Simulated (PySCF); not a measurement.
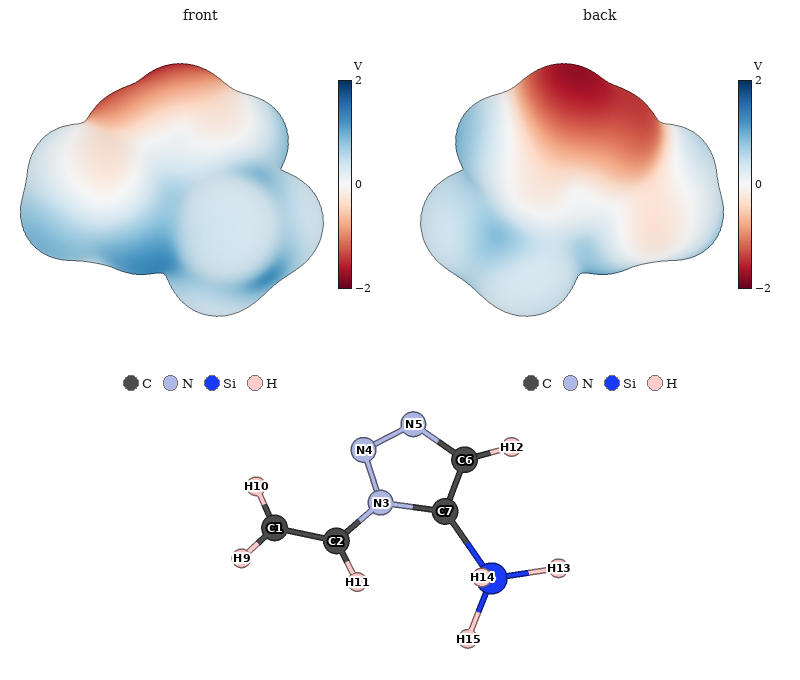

Figure. C4H7N3Si (SMILES C=Cn1nncc1[SiH3]). The electrostatic potential painted on the density surface at 0.001 e/bohr³, seen from the front and from behind; red is negative and blue positive. The bare structure is drawn below in the same view.

Geometry: GFN2-xTB.

The calculation used PySCF, PBE0/def2-SVPD, SCF density, gas phase.

```yaml
atoms:
  - { symbol: C, position_ang: [-2.4684, -1.1620, -0.1216] }
  - { symbol: C, position_ang: [-1.1621, -0.9584, -0.0631] }
  - { symbol: N, position_ang: [-0.6008, 0.3115, -0.0273] }
  - { symbol: N, position_ang: [-1.3460, 1.4183, -0.0518] }
  - { symbol: N, position_ang: [-0.5764, 2.4349, -0.0086] }
  - { symbol: C, position_ang: [0.7005, 2.0171, 0.0468] }
  - { symbol: C, position_ang: [0.7249, 0.6345, 0.0363] }
  - { symbol: Si, position_ang: [2.1576, -0.5653, 0.0920] }
  - { symbol: H, position_ang: [-2.8746, -2.1559, -0.1484] }
  - { symbol: H, position_ang: [-3.1524, -0.3320, -0.1437] }
  - { symbol: H, position_ang: [-0.4350, -1.7576, -0.0390] }
  - { symbol: H, position_ang: [1.5168, 2.7078, 0.0899] }
  - { symbol: H, position_ang: [3.3821, 0.2242, 0.1577] }
  - { symbol: H, position_ang: [2.0085, -1.4161, 1.2767] }
  - { symbol: H, position_ang: [2.1208, -1.3929, -1.1179] }
```

Where is the surface potential most negative and most positive?

The most negative region (about −1.7 V) lies over N5, the most positive (about +1.2 V) over Si8 and H11. N5 is a likely acceptor of a hydrogen bond.

Run time: the TDDFT PBE0/def2-SVPD run behind this (15 atoms in its input) took 35 s (wall time) on one thread of Intel Xeon 6975P-C, with a peak memory of 0.87 GiB. The host was shared with other jobs.
